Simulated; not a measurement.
## Nudged elastic band, with input and output: C3H6S (part 2 of 2)

The same run, continued: C3H6S; UKS PBE/6-31G*. It belongs to a series of runs on one base structure; here: band between the two ends.

Geometry of the input (Å):
```
C  -0.5475  0.3997  -0.2542
C  -0.2652  -1.1183  -0.3124
S  0.9660  -0.9809  1.0785
C  0.7392  0.7792  0.5126
H  -0.6844  0.8968  -1.2308
H  -1.4367  0.6010  0.3653
H  0.2283  -1.4385  -1.2450
H  -1.1133  -1.7868  -0.0988
H  0.6294  1.5053  1.3327
H  1.5674  1.0913  -0.1451
```

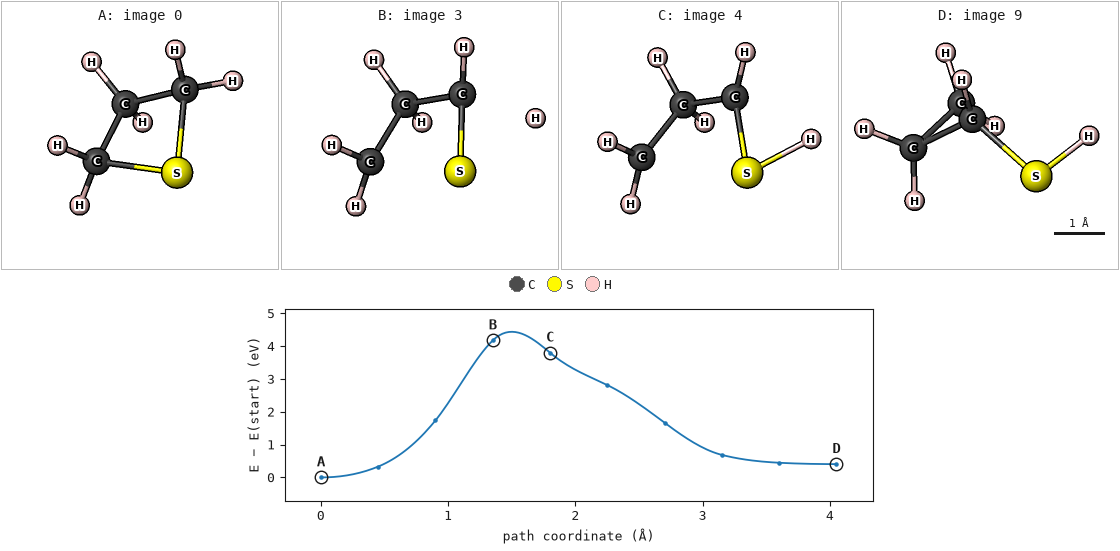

**Figure 1.** Images of the last band (counted from 0; ball-and-stick, seen at a tilt) above the energy along the path; the line is a cubic interpolation that uses the forces. The highest image is number 3, 4.176 eV above the start and 3.770 eV above the end; the end lies 0.405 eV above the start. The path is 4.05 Å long. The band converged in 28 iterations.

```
Total energy: -14029.85247471 eV, -515.5875686701 hartree
Atom 0 at    -0.548968     0.564774    -0.339769 Å, force    -0.253330    -0.554163     0.067965 eV/Å
Atom 1 at    -0.324435    -0.976866    -0.404511 Å, force    -0.235263    -1.288096     0.553421 eV/Å
Atom 2 at     0.615904    -1.138050     1.011230 Å, force     1.237466     2.425158     0.428330 eV/Å
Atom 3 at     0.721602     0.855891     0.541471 Å, force     0.306844    -1.077322     0.479937 eV/Å
Atom 4 at    -0.565963     1.080367    -1.324705 Å, force    -0.028332    -0.269183     0.107701 eV/Å
Atom 5 at    -1.461346     0.858490     0.205476 Å, force     0.000575     0.021627     0.099117 eV/Å
Atom 6 at    -0.096463    -1.416358    -1.380998 Å, force     0.299143    -0.115608     0.122716 eV/Å
Atom 7 at    -0.485563    -2.472271     0.312446 Å, force    -1.257310     0.651101    -1.689487 eV/Å
Atom 8 at     0.596046     1.511147     1.417674 Å, force     0.027798     0.057030    -0.148923 eV/Å
Atom 9 at     1.632484     1.081775    -0.035413 Å, force    -0.097590     0.149456    -0.020776 eV/Å
Dipole moment:    -0.018351     0.399959    -0.240518 e Å
this run last wrote the band of iteration 28 to [file]
```

**The last band as extended XYZ (Å, eV, eV/Å)**
```
10
Properties=species:S:1:pos:R:3:forces:R:3 image=0 energy=-14034.02822
C    -0.5475    0.3997   -0.2542   -0.0013   0.0002   0.0012
C    -0.2652   -1.1183   -0.3124   -0.0025  -0.0018   0.0000
S     0.9660   -0.9809    1.0785   -0.0018   0.0003   0.0010
C     0.7392    0.7792    0.5126   -0.0002   0.0025   0.0013
H    -0.6844    0.8968   -1.2308   -0.0007   0.0017  -0.0027
H    -1.4367    0.6010    0.3653    0.0020  -0.0010   0.0005
H     0.2283   -1.4385   -1.2450    0.0006  -0.0024  -0.0031
H    -1.1133   -1.7868   -0.0988   -0.0008  -0.0037   0.0001
H     0.6294    1.5053    1.3327    0.0019   0.0022   0.0025
H     1.5674    1.0913   -0.1451    0.0028   0.0021  -0.0007
10
Properties=species:S:1:pos:R:3:forces:R:3 image=1 energy=-14033.69819
C    -0.5690    0.4318   -0.2684    0.0184  -0.2737   0.1135
C    -0.3013   -1.1351   -0.3149    0.1811  -0.0231   0.0943
S     0.9614   -0.9894    1.0283    0.6010   0.1196  -0.0104
C     0.7238    0.7776    0.5326   -0.0137  -0.0707  -0.0175
H    -0.6001    0.9349   -1.2595   -0.0392  -0.3658   0.1039
H    -1.4700    0.7623    0.2758   -0.0228  -0.3240   0.0954
H     0.0548   -1.4126   -1.3250    0.4434  -0.0308   0.1790
H    -0.9055   -1.9980    0.0420   -0.9674   0.9252  -0.4207
H     0.6138    1.4742    1.3810   -0.0534  -0.0596  -0.0494
H     1.5754    1.1032   -0.0891   -0.1474   0.1028  -0.0883
10
Properties=species:S:1:pos:R:3:forces:R:3 image=2 energy=-14032.29084
C    -0.5749    0.5005   -0.2997   -0.2391  -0.7403   0.3256
C    -0.3425   -1.1307   -0.3416   -0.1297  -1.8053   0.7148
S     0.8050   -1.0174    1.0344    1.9796   1.4470   0.4361
C     0.7219    0.7988    0.5395   -0.0936  -0.6362   0.0580
H    -0.5882    1.0275   -1.2890   -0.0099  -0.6810   0.2447
H    -1.4682    0.8405    0.2447   -0.1172  -0.1956   0.1329
H    -0.0481   -1.4045   -1.3714    0.8109   0.0651   0.1677
H    -0.6468   -2.2405    0.1473   -1.9085   2.6784  -1.8581
H     0.6153    1.4918    1.3972   -0.0429  -0.1436  -0.2010
H     1.6099    1.0829   -0.0585   -0.2495   0.0117  -0.0207
10
Properties=species:S:1:pos:R:3:forces:R:3 image=3 energy=-14029.85245
C    -0.5490    0.5648   -0.3398   -0.2533  -0.5542   0.0680
C    -0.3244   -0.9769   -0.4045   -0.2353  -1.2881   0.5534
S     0.6159   -1.1381    1.0112    1.2375   2.4252   0.4283
C     0.7216    0.8559    0.5415    0.3068  -1.0773   0.4799
H    -0.5660    1.0804   -1.3247   -0.0283  -0.2692   0.1077
H    -1.4613    0.8585    0.2055    0.0006   0.0216   0.0991
H    -0.0965   -1.4164   -1.3810    0.2991  -0.1156   0.1227
H    -0.4856   -2.4723    0.3124   -1.2573   0.6511  -1.6895
H     0.5960    1.5111    1.4177    0.0278   0.0570  -0.1489
H     1.6325    1.0818   -0.0354   -0.0976   0.1495  -0.0208
10
Properties=species:S:1:pos:R:3:forces:R:3 image=4 energy=-14030.22631
C    -0.5118    0.6250   -0.3576    0.2606   0.5670  -0.0376
C    -0.2892   -0.8410   -0.4657    0.2802   1.2714  -0.5406
S     0.4631   -1.4171    0.9804   -1.1869  -2.6076  -0.4387
C     0.6753    0.9804    0.4907   -0.3505   1.1543  -0.5764
H    -0.5322    1.1001   -1.3508    0.0302   0.2209  -0.0937
H    -1.4638    0.8582    0.1613   -0.0085  -0.0561  -0.1009
H    -0.1000   -1.4072   -1.3898   -0.2484   0.1423  -0.1263
H    -0.3713   -2.5153    0.5007    1.1779  -0.4442   1.7348
H     0.5678    1.5072    1.4392   -0.0429  -0.0793   0.1606
H     1.6455    1.0587   -0.0054    0.0883  -0.1686   0.0189
10
Properties=species:S:1:pos:R:3:forces:R:3 image=5 energy=-14031.21290
C    -0.5578    0.6941   -0.3871   -0.2571   0.3204  -0.0641
C    -0.1489   -0.7212   -0.4013    0.6641   0.5693   0.2249
S     0.3378   -1.5605    1.0431   -0.4952  -0.7002   0.1852
C     0.6737    1.0130    0.3697   -0.0311   0.1350  -0.4980
H    -0.5649    1.0994   -1.4077   -0.2071   0.0752  -0.1729
H    -1.4952    0.9103    0.1427   -0.1706   0.1678  -0.0051
H     0.0005   -1.2955   -1.3426    0.4967   0.6167   0.1148
H    -0.4119   -2.6424    0.6733   -0.0863  -0.6460   0.6037
H     0.5970    1.3738    1.4075    0.0924  -0.6924  -0.0320
H     1.6529    1.0779   -0.0948   -0.0060   0.1544  -0.3565
10
Properties=species:S:1:pos:R:3:forces:R:3 image=6 energy=-14032.36195
C    -0.6251    0.7460   -0.4084   -0.5038   0.3164  -0.1198
C     0.0030   -0.5969   -0.2996    1.0966   0.8326   0.6513
S     0.2424   -1.6218    1.1187   -0.5520  -0.4120   0.4828
C     0.6895    0.8747    0.2730    0.0245  -0.8907  -0.6140
H    -0.6187    1.1003   -1.4420   -0.4108   0.0008  -0.2177
H    -1.5240    0.9709    0.1621   -0.2656   0.2955   0.1111
H     0.1251   -1.1662   -1.2611    0.9710   0.9181   0.5260
H    -0.4879   -2.6875    0.7069   -0.3369  -0.3663   0.1463
H     0.6369    1.2049    1.3399    0.1277  -1.1347  -0.4059
H     1.6422    1.1246   -0.1866   -0.1507   0.4402  -0.5601
10
Properties=species:S:1:pos:R:3:forces:R:3 image=7 energy=-14033.34204
C    -0.6595    0.7614   -0.4055   -0.1033   0.0176  -0.0017
C     0.1048   -0.5344   -0.2212    0.2776   0.1519   0.2036
S     0.1099   -1.6611    1.1831   -0.3072  -0.0841   0.1789
C     0.7168    0.8054    0.2052    0.0390  -0.1531  -0.1762
H    -0.7167    1.0848   -1.4504   -0.2609  -0.0675  -0.0381
H    -1.5261    1.0084    0.2110   -0.0326   0.0557   0.0964
H     0.3374   -1.0396   -1.1724    0.5896   0.3196   0.2375
H    -0.6016   -2.6992    0.6726   -0.2268  -0.0394  -0.0750
H     0.7110    1.0410    1.2822    0.1408  -0.3898  -0.1461
H     1.6073    1.1822   -0.3017   -0.1162   0.1891  -0.2793
10
Properties=species:S:1:pos:R:3:forces:R:3 image=8 energy=-14033.58135
C    -0.6572    0.7167   -0.3759   -0.0015  -0.0265   0.0082
C     0.1863   -0.5316   -0.1988    0.0425  -0.0014   0.0163
S     0.0114   -1.6933    1.1744   -0.0458  -0.0101   0.0029
C     0.7404    0.8207    0.1913    0.0095   0.0115  -0.0126
H    -0.8145    1.0496   -1.4080   -0.0492  -0.0271   0.0147
H    -1.5001    0.8992    0.2968    0.0099  -0.0593   0.0339
H     0.5667   -0.9867   -1.1192    0.1214   0.0242   0.0322
H    -0.8178   -2.5963    0.5824   -0.0994   0.0517  -0.0346
H     0.8135    1.0281    1.2641    0.0430   0.0019  -0.0109
H     1.5547    1.2426   -0.4042   -0.0302   0.0350  -0.0502
10
Properties=species:S:1:pos:R:3:forces:R:3 image=9 energy=-14033.62274
C    -0.6439    0.6501   -0.3544    0.0021   0.0010  -0.0016
C     0.2775   -0.5429   -0.2125    0.0002  -0.0009   0.0028
S     0.0358   -1.7574    1.1034   -0.0006   0.0023  -0.0016
C     0.7493    0.8363    0.1994   -0.0020  -0.0016  -0.0009
H    -0.8573    1.0008   -1.3695   -0.0017   0.0000   0.0006
H    -1.4817    0.7285    0.3443    0.0011  -0.0011   0.0001
H     0.7123   -0.9531   -1.1302   -0.0003   0.0003  -0.0006
H    -1.0624   -2.3694    0.5776   -0.0007  -0.0018   0.0007
H     0.8444    1.0410    1.2699   -0.0003  -0.0001   0.0008
H     1.5094    1.3150   -0.4251    0.0022   0.0018  -0.0002
```

**Summary**

| quantity | value |
| --- | --- |
| outcome | converged |
| highest image above the start | 4.176 eV |
| highest image above the end | 3.770 eV |
| wall time | 7.7 min (CPU time 15 min) |
| peak memory | 0.21 GiB |

**Remarks**

Whether the highest image is a saddle point, and of what order, was not checked.

Hardware: 2 threads of Intel Xeon Platinum 8488C (Sapphire Rapids). The host was shared, and the program was a development build.
